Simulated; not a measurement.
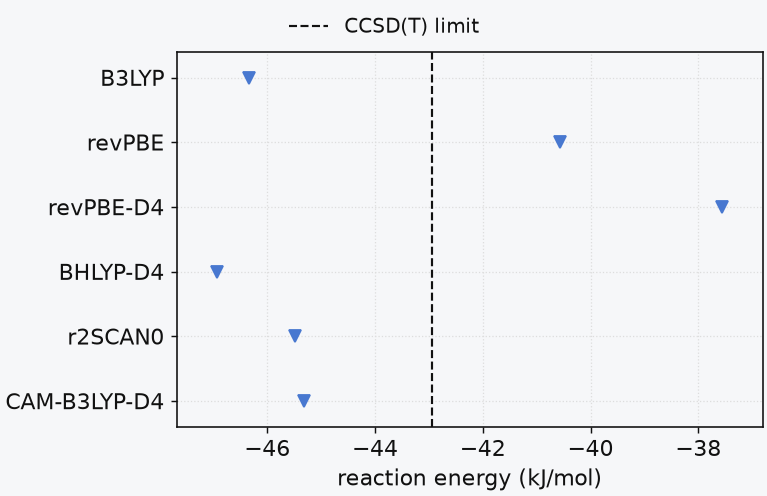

Electronic reaction energy of SiH₄SO₃ (O[Si](O)(O)S) + HCl (Cl) → SiH₃O₃Cl (O[Si](O)(O)Cl) + H₂S (S) (SMILES in brackets) at several levels (functionals in def2-TZVPP unless a basis is named), isolated molecules at PBE0-D4 triple-zeta geometries, minima by their frequencies, no zero-point or thermal terms. The line is frozen-core CCSD(T) at the basis limit (MP2 extrapolated from triple and quadruple zeta, plus CCSD(T) less MP2 in a smaller set). No dispersion term is added to B3LYP, revPBE and r2SCAN0.

Q: Which level comes closest to the line (CCSD(T) limit), and which misses most?

A: Closest revPBE (−40.6 kJ/mol) and CAM-B3LYP-D4 (−45.3 kJ/mol), against −42.9 kJ/mol; farthest revPBE-D4 (−37.6 kJ/mol).

Q: Give the values.

A:
| level | kJ/mol | less CCSD(T) limit |
| --- | --- | --- |
| B3LYP | −46.3 | −3.4 |
| revPBE | −40.6 | 2.4 |
| revPBE-D4 | −37.6 | 5.4 |
| BHLYP-D4 | −46.9 | −4.0 |
| r2SCAN0 | −45.5 | −2.5 |
| CAM-B3LYP-D4 | −45.3 | −2.4 |
| CCSD(T) limit | −42.9 | 0.0 |
